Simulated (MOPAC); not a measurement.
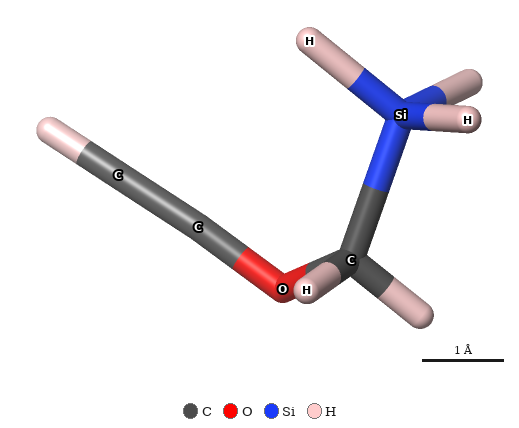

Fig. 1: The structure as given in the input (stick view, seen at a tilt). Bond lengths as drawn: C–C 1.21 Å, C–H 1.03 to 1.12 Å, C–O 1.31 to 1.49 Å, C–Si 1.91 Å and H–Si 1.48 Å.

## Frequency calculation, with input and output: C₃H₆OSi (part 1 of 3)

- system: C₃H₆OSi
- method: PM6, closed shell, COSMO solvent methanol (MOPAC 23.2.5)

The geometry was optimised with PM6.

### Input (c3h6osi.mop)
```
PRECISE EPS=32.6 THERMO(298,598,100) FORCE PM6 THREADS=1 AUX(PRECISION=6)
C3H6OSi, PM6

C 1.543983 1 1.755231 1 1.238083 1
C 1.060536 1 1.368640 1 0.201240 1
O 0.607307 1 1.017122 1 -0.974628 1
C -0.588246 1 0.137563 1 -0.926017 1
Si -0.614938 1 -1.451780 1 0.134004 1
H 1.973594 1 2.081917 1 2.116626 1
H -1.450092 1 0.807971 1 -0.696096 1
H -0.670718 1 -0.120399 1 -2.007604 1
H -0.473858 1 -1.116621 1 1.566265 1
H 0.451441 1 -2.372322 1 -0.312065 1
H -1.943595 1 -2.055458 1 -0.116173 1
```

Launch command:
```bash
mopac c3h6osi.mop
```

### Log
```
MOPAC v23.2.5
PM6 CALCULATION RESULTS

 *  PM6        - The PM6 Hamiltonian to be used
 *  EPS=32.6   - USE COSMO IMPLICIT SOLVATION MODEL
 *  PRECISE    - TIGHTER CRITERIA TO BE USED
 *  FORCE      - FORCE CALCULATION SPECIFIED
 *  THREADS=1  - MULTI-THREADING NOT USED
 *  AUX        - OUTPUT AUXILIARY INFORMATION
 *  THERMO     - THERMODYNAMIC QUANTITIES TO BE CALCULATED
PRECISE EPS=32.6 THERMO(298,598,100) FORCE PM6 THREADS=1 AUX(PRECISION=6)
 C3H6OSi, PM6

   ATOM   CHEMICAL          X               Y               Z
  NUMBER   SYMBOL      (ANGSTROMS)     (ANGSTROMS)     (ANGSTROMS)

     1       C          1.54398300  *   1.75523100  *   1.23808300  *
     2       C          1.06053600  *   1.36864000  *   0.20124000  *
     3       O          0.60730700  *   1.01712200  *  -0.97462800  *
     4       C         -0.58824600  *   0.13756300  *  -0.92601700  *
     5      Si         -0.61493800  *  -1.45178000  *   0.13400400  *
     6       H          1.97359400  *   2.08191700  *   2.11662600  *
     7       H         -1.45009200  *   0.80797100  *  -0.69609600  *
     8       H         -0.67071800  *  -0.12039900  *  -2.00760400  *
     9       H         -0.47385800  *  -1.11662100  *   1.56626500  *
    10       H          0.45144100  *  -2.37232200  *  -0.31206500  *
    11       H         -1.94359500  *  -2.05545800  *  -0.11617300  *

          CARTESIAN COORDINATES

    NO.       ATOM           X           Y           Z

     1         C          1.5440      1.7552      1.2381
     2         C          1.0605      1.3686      0.2012
     3         O          0.6073      1.0171     -0.9746
     4         C         -0.5882      0.1376     -0.9260
     5        Si         -0.6149     -1.4518      0.1340
     6         H          1.9736      2.0819      2.1166
     7         H         -1.4501      0.8080     -0.6961
     8         H         -0.6707     -0.1204     -2.0076
     9         H         -0.4739     -1.1166      1.5663
    10         H          0.4514     -2.3723     -0.3121
    11         H         -1.9436     -2.0555     -0.1162

           Empirical Formula: C3 H6 O Si  =    11 atoms

      MOLECULAR POINT GROUP   :   C1

      RHF CALCULATION, NO. OF DOUBLY OCCUPIED LEVELS = 14

          HEAT OF FORMATION =      28.561573 KCALS/MOLE

          CARTESIAN COORDINATE DERIVATIVES

   NUMBER  ATOM         X            Y            Z

     1       C     -1.596039     0.209544    -0.431709
     2       C      3.598350     0.351375     0.145713
     3       O     -3.013570    -0.939827    -0.395156
     4       C     -0.055542     1.621330     2.078419
     5      Si      0.898558     0.178713     0.471857
     6       H      0.667759    -0.045391     0.205346
     7       H      0.156254    -0.008093    -1.658999
     8       H     -0.843119    -1.014360     0.152363
     9       H      0.602480     0.160033    -0.265390
    10       H      0.186398    -0.104695    -0.637329
    11       H     -0.601527    -0.408628     0.334886

 DIPOLE           X         Y         Z       TOTAL
 POINT-CHG.     1.362    -3.781     0.442     4.043
 HYBRID         0.454     1.230    -0.622     1.451
 SUM            1.816    -2.552    -0.180     3.137

          GRADIENT NORM =   6.37078

                              **** WARNING ****

           GRADIENT IS VERY LARGE FOR A THERMO CALCULATION
           RESULTS ARE LIKELY TO BE INACCURATE IF THERE ARE
           ANY LOW-LYING VIBRATIONS (LESS THAN ABOUT 400CM-1)
           GRADIENT NORM SHOULD BE LESS THAN ABOUT 1.0 FOR THERMO
           TO GIVE ACCURATE RESULTS

          MOLECULAR WEIGHT =   86.17

          ROTATIONAL CONSTANTS IN CM(-1)

          A =    0.25426401   B =    0.07712396   C =    0.06244382

           PRINCIPAL MOMENTS OF INERTIA IN UNITS OF 10**(-40)*GRAM-CM**2

          A =      110.0933   B =      362.9579   C =      448.2870

          ORIENTATION OF MOLECULE IN FORCE CALCULATION

    NO.       ATOM         X         Y         Z

     1          C      -2.1824    1.1523   -0.3165
     2          C      -0.9748    1.1523   -0.3165
     3          O       0.3288    1.2630   -0.3165
     4          C       1.0473   -0.0269   -0.4760
     5         Si       0.6566   -1.5305    0.6362
     6          H      -3.2133    1.1642   -0.3024
     7          H       0.9803   -0.2804   -1.5606
     8          H       2.0916    0.3213   -0.2987
     9          H      -0.7369   -1.9756    0.4276
    10          H       0.9074   -1.1883    2.0516
    11          H       1.5966   -2.5861    0.1953

    FIRST DERIVATIVES WILL BE USED IN THE CALCULATION OF SECOND DERIVATIVES

          ESTIMATED TIME TO COMPLETE CALCULATION =        1.55 SECONDS

    FOR POINT-GROUP C1   THERE ARE   1 UNIQUE SYMMETRY FUNCTIONS.

 STEP:   1 TIME =     0.03 SECS, INTEGRAL =      0.03 TIME LEFT: 172799.96
 STEP:   2 TIME =     0.03 SECS, INTEGRAL =      0.06 TIME LEFT: 172799.93
 STEP:   3 TIME =     0.03 SECS, INTEGRAL =      0.09 TIME LEFT: 172799.90
 STEP:   4 TIME =     0.02 SECS, INTEGRAL =      0.11 TIME LEFT: 172799.88
 STEP:   5 TIME =     0.02 SECS, INTEGRAL =      0.14 TIME LEFT: 172799.85
 STEP:   6 TIME =     0.03 SECS, INTEGRAL =      0.16 TIME LEFT: 172799.82
 STEP:   7 TIME =     0.03 SECS, INTEGRAL =      0.19 TIME LEFT: 172799.80
 STEP:   8 TIME =     0.02 SECS, INTEGRAL =      0.21 TIME LEFT: 172799.77
 STEP:   9 TIME =     0.03 SECS, INTEGRAL =      0.24 TIME LEFT: 172799.75
 STEP:  10 TIME =     0.02 SECS, INTEGRAL =      0.27 TIME LEFT: 172799.72
 STEP:  11 TIME =     0.03 SECS, INTEGRAL =      0.29 TIME LEFT: 172799.70
 STEP:  12 TIME =     0.02 SECS, INTEGRAL =      0.32 TIME LEFT: 172799.67
 STEP:  13 TIME =     0.02 SECS, INTEGRAL =      0.34 TIME LEFT: 172799.65
 STEP:  14 TIME =     0.02 SECS, INTEGRAL =      0.36 TIME LEFT: 172799.63
 STEP:  15 TIME =     0.02 SECS, INTEGRAL =      0.38 TIME LEFT: 172799.61
 STEP:  16 TIME =     0.03 SECS, INTEGRAL =      0.40 TIME LEFT: 172799.59
 STEP:  17 TIME =     0.03 SECS, INTEGRAL =      0.43 TIME LEFT: 172799.55
 STEP:  18 TIME =     0.03 SECS, INTEGRAL =      0.46 TIME LEFT: 172799.52
 STEP:  19 TIME =     0.03 SECS, INTEGRAL =      0.50 TIME LEFT: 172799.49
 STEP:  20 TIME =     0.03 SECS, INTEGRAL =      0.53 TIME LEFT: 172799.46
 STEP:  21 TIME =     0.03 SECS, INTEGRAL =      0.56 TIME LEFT: 172799.43
 STEP:  22 TIME =     0.03 SECS, INTEGRAL =      0.59 TIME LEFT: 172799.40
 STEP:  23 TIME =     0.03 SECS, INTEGRAL =      0.62 TIME LEFT: 172799.37
 STEP:  24 TIME =     0.03 SECS, INTEGRAL =      0.65 TIME LEFT: 172799.34
 STEP:  25 TIME =     0.03 SECS, INTEGRAL =      0.68 TIME LEFT: 172799.31
 STEP:  26 TIME =     0.03 SECS, INTEGRAL =      0.71 TIME LEFT: 172799.28
 STEP:  27 TIME =     0.03 SECS, INTEGRAL =      0.73 TIME LEFT: 172799.25
 STEP:  28 TIME =     0.03 SECS, INTEGRAL =      0.77 TIME LEFT: 172799.22
 STEP:  29 TIME =     0.03 SECS, INTEGRAL =      0.80 TIME LEFT: 172799.19
 STEP:  30 TIME =     0.03 SECS, INTEGRAL =      0.83 TIME LEFT: 172799.16
 STEP:  31 TIME =     0.03 SECS, INTEGRAL =      0.86 TIME LEFT: 172799.13
 STEP:  32 TIME =     0.03 SECS, INTEGRAL =      0.89 TIME LEFT: 172799.10
 STEP:  33 TIME =     0.03 SECS, INTEGRAL =      0.92 TIME LEFT: 172799.07

(To convert to Hartree/Bohr^2, multiply by (10^(-21) x N x a0^2)/(4.184 x 627.51) =  0.0642)

           FORCE MATRIX IN MILLIDYNES/ANGSTROM

                  C  1       C  2       O  3       C  4      Si  5       H  6
 ------------------------------------------------------------------------------
     C    1  23.381240
     C    2  18.278975  26.082270
     O    3   1.344837   6.300926   9.714935
     C    4   0.113046   1.199169   3.055431   9.241765
    Si    5   0.030173   0.146102   0.465691   2.285150   7.841041
     H    6   3.815634   0.681005   0.242917   0.040119   0.031776   4.380113
     H    7   0.005995   0.078048   0.658413   3.309249   0.416921   0.006697
     H    8   0.011920   0.137210   0.665998   3.327142   0.432601   0.011400
     H    9   0.013139   0.015604   0.030231   0.201795   2.539072   0.009668
     H   10   0.010474   0.022062   0.030912   0.198168   2.537037   0.005580
     H   11   0.007553   0.032582   0.080099   0.137492   2.522176   0.004384

                  H  7       H  8       H  9       H 10       H 11
 ------------------------------------------------------------------
     H    7   3.991081
     H    8   0.415766   4.018672
     H    9   0.020444   0.029324   2.593986
     H   10   0.031242   0.020962   0.179822   2.594683
     H   11   0.015904   0.015754   0.179424   0.178770   2.595810

          HEAT OF FORMATION =      28.561573 KCALS/MOLE

          ZERO POINT ENERGY      43.589 KCAL/MOL

         NOTE: SYSTEM IS NOT A GROUND STATE, THEREFORE ZERO POINT
         ENERGY IS NOT MEANINGFULL. ZERO POINT ENERGY PRINTED
         DOES NOT INCLUDE THE  1 IMAGINARY FREQUENCIES

           NORMAL COORDINATE ANALYSIS (Total motion = 1 Angstrom)

   Root No.       1         2         3         4         5         6         7         8

                 1 A       2 A       3 A       4 A       5 A       6 A       7 A       8 A

                 -34.1      83.2     152.3     257.1     395.2     461.3     530.9     601.7

           1   -0.0112   -0.0105   -0.0277    0.0170    0.0025    0.0009   -0.0248    0.0080
           2    0.0294    0.0487    0.0702   -0.0556    0.0202   -0.0053   -0.0256    0.0262
           3   -0.0475   -0.0147    0.0130   -0.0041   -0.1815   -0.0021   -0.0030   -0.0003
           4   -0.0111   -0.0106   -0.0274    0.0167    0.0030    0.0009   -0.0219    0.0067
           5    0.0125    0.0131   -0.0002    0.0882   -0.0408    0.0184    0.0986   -0.0692
           6   -0.0062    0.0019   -0.0243   -0.0103    0.3773    0.0076    0.0132   -0.0103
           7   -0.0095   -0.0084   -0.0294    0.0199   -0.0014    0.0014   -0.0136   -0.0023
           8   -0.0086   -0.0130   -0.0029    0.0629    0.0160   -0.0058   -0.0169    0.0723
           9    0.0467    0.0187   -0.0592   -0.0314   -0.1323    0.0046   -0.0032   -0.0032
          10   -0.0263   -0.0254    0.0172   -0.0696   -0.0058   -0.0122    0.0388    0.0004
          11   -0.0109   -0.0171    0.0129    0.0029    0.0011   -0.0111   -0.0107    0.0473
          12   -0.0146   -0.0177    0.0650    0.0293    0.0027   -0.0197   -0.0201   -0.0143
          13    0.0263    0.0242    0.0257    0.0045    0.0012   -0.0058    0.0172    0.0008
          14   -0.0084   -0.0119   -0.0345   -0.0369    0.0016   -0.0028   -0.0216   -0.0448
          15    0.0077    0.0050    0.0026    0.0110   -0.0028   -0.0073    0.0043    0.0077
          16   -0.0116   -0.0101   -0.0265    0.0163    0.0021    0.0010   -0.0253    0.0082
          17    0.0484    0.0747    0.1145   -0.1295    0.0003   -0.0064   -0.0184   -0.0449
          18   -0.0888   -0.0253    0.0408    0.0021   -0.1589   -0.0026   -0.0061    0.0225
          19   -0.0887   -0.0712    0.1381   -0.1112   -0.0129    0.1583    0.0562   -0.0754
          20   -0.0059   -0.0199   -0.0039   -0.0378   -0.0532    0.1197    0.0159    0.0679
          21   -0.0114   -0.0141    0.0596    0.0383    0.0115   -0.0517   -0.0223   -0.0110
          22   -0.0135   -0.0154   -0.0127   -0.0420   -0.0043   -0.0276    0.0058    0.0036
          23   -0.0173   -0.0208    0.0545   -0.0514   -0.0011   -0.0494    0.0715    0.0350
          24   -0.0774   -0.0651    0.1757   -0.0136   -0.0067    0.2065   -0.0046   -0.0782
          25   -0.0215    0.0915    0.0188    0.0313    0.0000    0.0119   -0.0393   -0.0257
          26    0.0670   -0.1660   -0.0177   -0.1299    0.0076   -0.1305    0.1951    0.0126
          27    0.1669   -0.1166    0.0166    0.0361   -0.0018    0.1657   -0.0989    0.0515
          28    0.2114   -0.1535    0.0687    0.0281    0.0131    0.0837   -0.0607   -0.0032
          29   -0.0398    0.0669   -0.1183   -0.0922   -0.0276    0.2019    0.0635    0.1616
          30   -0.0174    0.0173    0.0148    0.0195    0.0012   -0.0700   -0.0014   -0.0384
          31   -0.0781    0.1739    0.0144    0.0632   -0.0061    0.0365   -0.1055   -0.0745
          32   -0.0507    0.0689   -0.0105    0.0478    0.0073    0.0104   -0.2014   -0.1833
          33   -0.1138    0.1310   -0.0795   -0.0695   -0.0320    0.0521    0.1820    0.1856

   Root No.       9        10        11        12        13        14        15        16

                 9 A      10 A      11 A      12 A      13 A      14 A      15 A      16 A

                 687.1     695.8     710.8     781.4     880.3     891.2     894.7     948.3

           1    0.0072    0.0045   -0.0101    0.0133    0.0019   -0.0027    0.0007    0.0681
           2   -0.0057    0.0099   -0.0096   -0.0806   -0.0001   -0.0014    0.0020    0.0056
           3    0.0225   -0.0571   -0.0081   -0.0142   -0.0002   -0.0001   -0.0002    0.0011
           4    0.0057    0.0039   -0.0081    0.0119    0.0020   -0.0018    0.0006    0.0485
           5   -0.0089   -0.0042    0.0232   -0.0060   -0.0018   -0.0005    0.0002    0.0099
           6   -0.0024   -0.0058    0.0014    0.0003   -0.0004    0.0002    0.0002    0.0009
           7    0.0077    0.0043   -0.0050   -0.0021   -0.0053   -0.0017   -0.0009   -0.0205
           8   -0.0105   -0.0096   -0.0123    0.0120    0.0075    0.0070   -0.0010   -0.0947
           9   -0.0095    0.0119   -0.0012   -0.0003    0.0001    0.0013    0.0001   -0.0074
          10   -0.0452   -0.0342    0.0596   -0.0227    0.0061    0.0083    0.0032   -0.0728
          11   -0.0169   -0.0149    0.0121    0.0264   -0.0084   -0.0058    0.0012    0.1112
          12    0.0730    0.0332    0.0331   -0.0093   -0.0013   -0.0032    0.0044   -0.0087
          13    0.0140    0.0109   -0.0165    0.0010   -0.0013   -0.0197   -0.0128   -0.0062
          14    0.0173    0.0123   -0.0054   -0.0060   -0.0270    0.0007   -0.0068   -0.0125
          15   -0.0315   -0.0141   -0.0109    0.0045    0.0138    0.0145   -0.0173    0.0095
          16    0.0057    0.0096   -0.0096    0.0239    0.0036   -0.0020    0.0003    0.0751
          17    0.0502   -0.0849    0.0431    0.6535    0.0036    0.0156   -0.0163   -0.0772
          18   -0.1881    0.5007    0.0686    0.1141    0.0018   -0.0003    0.0020   -0.0137
          19   -0.0812   -0.0246   -0.0799   -0.0133   -0.0170   -0.0015   -0.0106    0.0235
          20   -0.1061   -0.0335   -0.1137    0.0605    0.0066   -0.0068   -0.0148    0.0107
          21    0.0827    0.0322    0.0617   -0.0163    0.0015    0.0004    0.0072    0.0029
          22   -0.0163   -0.0185    0.0537   -0.0148   -0.0048    0.0076    0.0028   -0.1465
          23   -0.0555   -0.0482    0.0998   -0.0089    0.0030   -0.0149    0.0124    0.3835
          24    0.0225    0.0483   -0.1790    0.0178    0.0056   -0.0017   -0.0213   -0.0186
          25   -0.0067   -0.0035    0.0126   -0.0101   -0.0804    0.0664   -0.0988   -0.0071
          26    0.0813    0.0739   -0.1616    0.0281    0.2617   -0.0763    0.1996   -0.0029
          27   -0.0244   -0.0431    0.1341   -0.0020   -0.0849   -0.3811    0.1506   -0.0342
          28    0.0151    0.0021    0.0484   -0.0162   -0.0392    0.4353    0.1286    0.0342
          29    0.1747    0.0562    0.1378   -0.0281    0.2766    0.0354   -0.1562    0.0327
          30   -0.0697   -0.0237   -0.0561    0.0137   -0.0512   -0.0754   -0.0013   -0.0060
          31   -0.0447   -0.0302    0.0216    0.0041    0.1414    0.0245    0.2940   -0.0023
          32   -0.0841   -0.0453    0.0317   -0.0121    0.2050    0.0087    0.1395   -0.0061
          33    0.0954    0.0414   -0.0211    0.0273   -0.2357    0.0711    0.2899    0.0016

   Root No.      17        18        19        20        21        22        23        24

                17 A      18 A      19 A      20 A      21 A      22 A      23 A      24 A

                1088.0    1130.2    1174.3    1244.0    2094.5    2122.1    2122.9    2382.6
```

The MOPAC run behind this (11 atoms in its input) took 1 s of wall time on one thread of Intel Xeon 6975P-C (Granite Rapids). The host was shared with other jobs.
